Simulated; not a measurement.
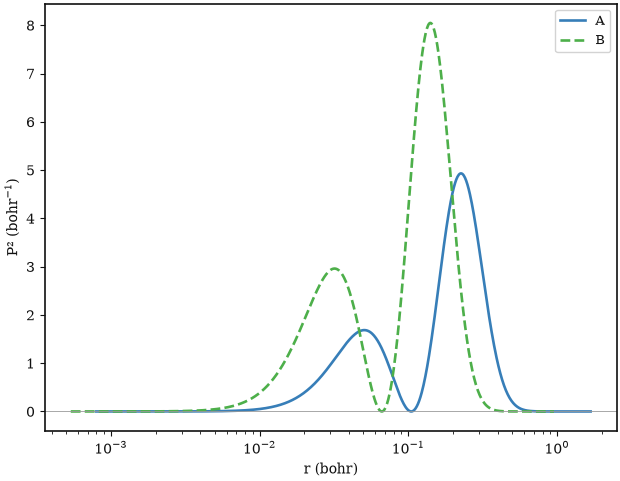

Two nuclei with the same 33 electrons, [Ar] 3d10 4s2 4p3 (open shells shared over both j by 2j + 1), were computed: Eu³⁰⁺; Np⁶⁰⁺. The calculation used the in-house radial solver at this level: Dirac Kohn-Sham, PBE, spin-unpolarised, spherical densities, point nucleus.

The plot shows P² of the 3p3/2 orbital in both runs (large components where relativistic).

Question: Which curve belongs to which run?

Answer: A is Eu³⁰⁺ (⟨r⟩ = 0.248 bohr, eigenvalue −2479 eV); B is Np⁶⁰⁺ (⟨r⟩ = 0.151 bohr, eigenvalue −7728 eV). The larger nuclear charge pulls the orbital in.

Of two timed runs behind this, the shorter needed 0.11 s of wall time and the longer 0.12 s, on one thread (processor not recorded).
